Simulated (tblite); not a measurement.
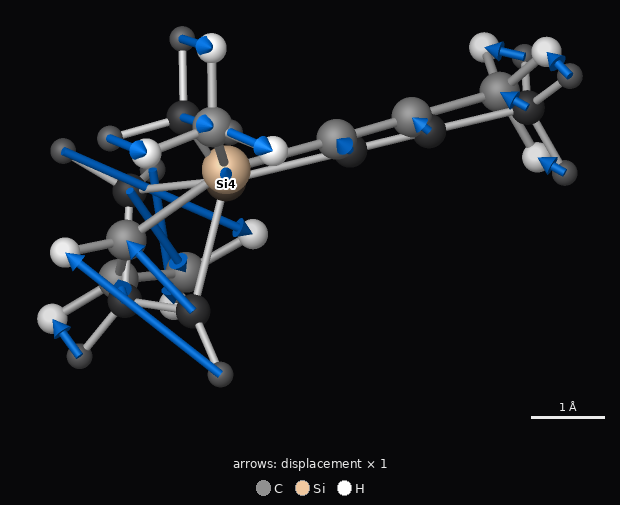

A relaxation of C₇H₁₀Si (charge +1, multiplicity 2). The starting structure is drawn faded, the final one solid; blue arrows show the displacements, at their true length. The two geometries are superimposed by the best rigid fit.

Style: ball-and-stick. Shown from a free direction.

Theory: GFN2-xTB geometry optimisation, gas phase in tblite 0.8.0. 

> Atoms of which element are displaced furthest, and by how much?

Hydrogen: up to 3.11 Å, against 1.77 Å for carbon.

> Describe the change and its energy.

An H atom moves most after the best rigid fit: 3.11 Å. Largest moves by element: H 3.11 Å, C 1.77 Å, Si 0.58 Å. Among the contacts that change: C–Si 1.878 → 3.368 Å, C–Si 2.411 → 2.930 Å, C–C 1.542 → 1.363 Å, C–Si 1.809 → 1.878 Å. Bonds break, among them: C–Si (1.88 → 3.37 Å). Among the angles between lasting bonds that change: Si–C–C 96.0° → 129.0°, C–C–C 101.4° → 125.7°, C–C–H 132.5° → 115.8°. Over 238 geometry steps the energy falls by 34.8 kcal/mol.

Cost: the GFN2-xTB geometry optimisation behind this (18 atoms in its input) took 2.9 s of wall time on one thread of Arm Neoverse N1, with a peak memory of 0.18 GiB. The host was shared with other jobs, which can slow a run.
